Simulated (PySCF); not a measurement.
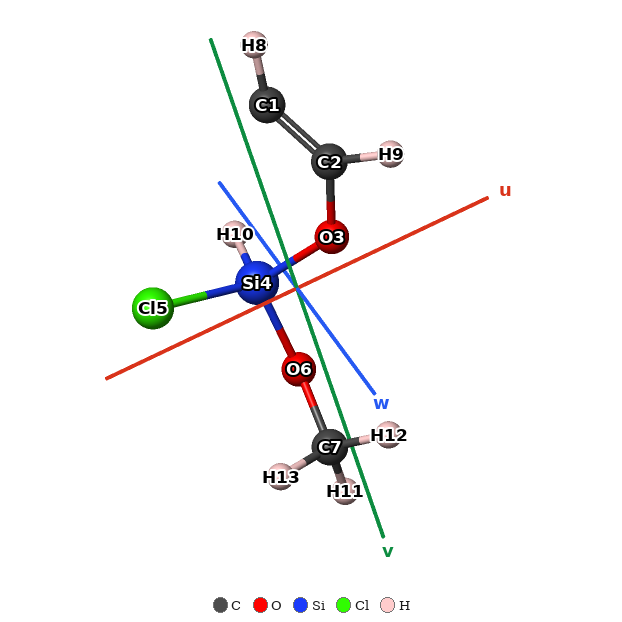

The lines u, v and w are the principal axes of the g tensor. Charge 0, doublet. Computed geometry: GFN2-xTB optimisation. No frequency run is at hand to confirm it as a minimum. Level of theory: UKS B3LYP, pcH-1 on C Cl H O Si, non-relativistic, mean-field spin-orbit, GIAO (PySCF 2.14.0).

### Along which axis does g lie farthest from the free-electron value?

Along w: the shift is −406 ppm.

Give the principal values and shifts.

```tsv
axis	g	shift (ppm)
u	2.00226	−63
v	2.00255	230
w	2.00191	−406
```

The geometry is semi-empirical. Around Si such bond lengths and angles can be off by a tenth of an ångström or more and by several degrees, and values that hang on the shape move with them.

Cost: the PySCF run behind this (13 atoms in its input) took 75 s of wall time on one thread of Arm Neoverse V2, with a peak memory of 0.96 GiB. The host was shared, so the time is rough.
